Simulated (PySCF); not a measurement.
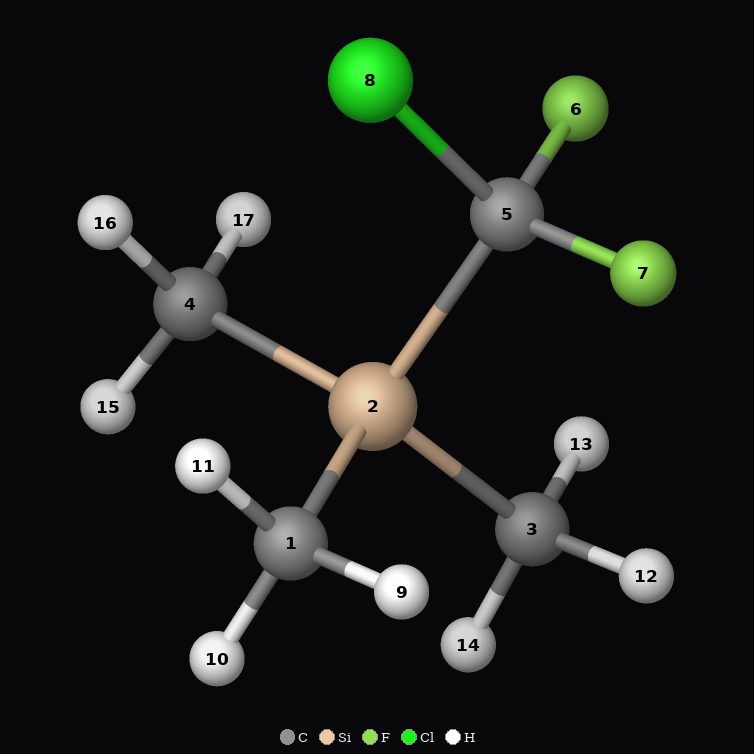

Numbered structure. Computed geometry: PBE0-D3(BJ)/def2-SVP optimisation. No frequency run is at hand to confirm it as a minimum.

Give these bond angles: C1–Si2–C3, Si2–C1–H9, Si2–C1–H10, Si2–C1–H11, Si2–C3–H14, Si2–C4–H15, Si2–C4–H17, Si2–C5–F6, Si2–C5–Cl8, C3–Si2–C4, C4–Si2–C5, F6–C5–Cl8.

```json
{"angle": "C1–Si2–C3", "degrees": "112.4"}
{"angle": "Si2–C1–H9", "degrees": "110.8"}
{"angle": "Si2–C1–H10", "degrees": "110.6"}
{"angle": "Si2–C1–H11", "degrees": "110.9"}
{"angle": "Si2–C3–H14", "degrees": "110.7"}
{"angle": "Si2–C4–H15", "degrees": "110.6"}
{"angle": "Si2–C4–H17", "degrees": "110.8"}
{"angle": "Si2–C5–F6", "degrees": "111.7"}
{"angle": "Si2–C5–Cl8", "degrees": "111.0"}
{"angle": "C3–Si2–C4", "degrees": "112.0"}
{"angle": "C4–Si2–C5", "degrees": "106.8"}
{"angle": "F6–C5–Cl8", "degrees": "107.6"}
```

Run time: the PBE0-D3(BJ)/def2-SVP geometry optimisation behind this (17 atoms in its input) needed 3.4 min of wall time on one thread (processor not recorded).
